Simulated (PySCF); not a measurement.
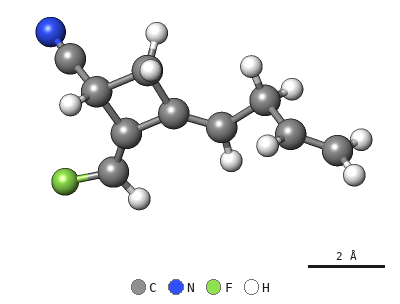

Starting structure of C10H10FN. Style: ball-and-stick. Shown at a tilt.

The start comes from GFN2-xTB.

Computed with PBE0-D3(BJ)/def2-SVP geometry optimisation, gas phase (PySCF).

```xyz
22

C     4.0880   -0.5012   -0.3778
C     2.8913   -0.4141    0.1699
C     1.8814    0.6478   -0.1592
C     0.6749    0.0270   -0.7928
C    -0.5421    0.0506   -0.2636
C    -1.1271    0.6460    0.9977
C    -2.5097    0.0799    0.5705
C    -3.5072    1.0799    0.3089
N    -4.2738    1.9002    0.0943
C    -1.8375   -0.4739   -0.6751
C    -2.2808   -1.1511   -1.7224
F    -3.5672   -1.5156   -1.8460
H     4.4328    0.2154   -1.1056
H     4.7780   -1.2860   -0.1179
H     2.5645   -1.1469    0.8961
H     1.5891    1.1734    0.7528
H     2.3247    1.3666   -0.8530
H     0.8431   -0.4840   -1.7309
H    -0.7435    0.2315    1.9286
H    -1.0894    1.7341    1.0440
H    -2.9249   -0.6827    1.2340
H    -1.6750   -1.4775   -2.5547
```

Question: Where does the relaxation end?

Answer: The largest move after the best rigid fit is that of N9, 0.37 Å. By element the largest moves are N 0.37 Å, H 0.20 Å, C 0.19 Å, F 0.17 Å. Near-neighbour distances that change, for instance: C7–C8 1.436 → 1.454 Å, C11–F12 1.343 → 1.326 Å, C1–H13 1.078 → 1.095 Å, C8–N9 1.143 → 1.157 Å. Bond angles that change, for instance: C6–C7–H21 115.2° → 112.7°, C2–C3–C4 110.0° → 112.2°, C6–C7–C8 114.5° → 116.7°. After 11 geometry steps the energy has fallen by 0.097 eV. The largest force component goes from 1.4 to 0.017 eV/Å. The run took roughly 8 core-minutes on a shared host.

Final geometry:

```xyz
22

C     4.1733   -0.5051   -0.2719
C     2.9278   -0.4312    0.1977
C     1.9128    0.5988   -0.2095
C     0.7004   -0.0174   -0.8376
C    -0.5358    0.0602   -0.3297
C    -1.1108    0.7104    0.9181
C    -2.4947    0.0695    0.5645
C    -3.6205    0.9789    0.4252
N    -4.5035    1.7199    0.3210
C    -1.8556   -0.4490   -0.7183
C    -2.3770   -1.0752   -1.7732
F    -3.6666   -1.3765   -1.8309
H     4.5516    0.2140   -1.0062
H     4.8642   -1.2832    0.0626
H     2.5835   -1.1746    0.9276
H     1.6087    1.1880    0.6728
H     2.3806    1.3059   -0.9170
H     0.8583   -0.5826   -1.7630
H    -0.6913    0.3829    1.8804
H    -1.1256    1.8100    0.8896
H    -2.7767   -0.7426    1.2546
H    -1.8136   -1.3817   -2.6588
```

The end point in the same view:

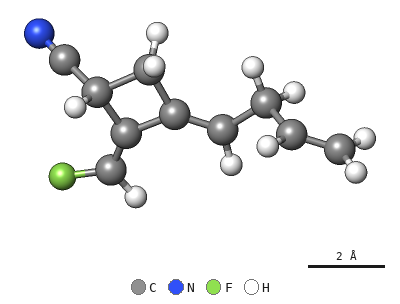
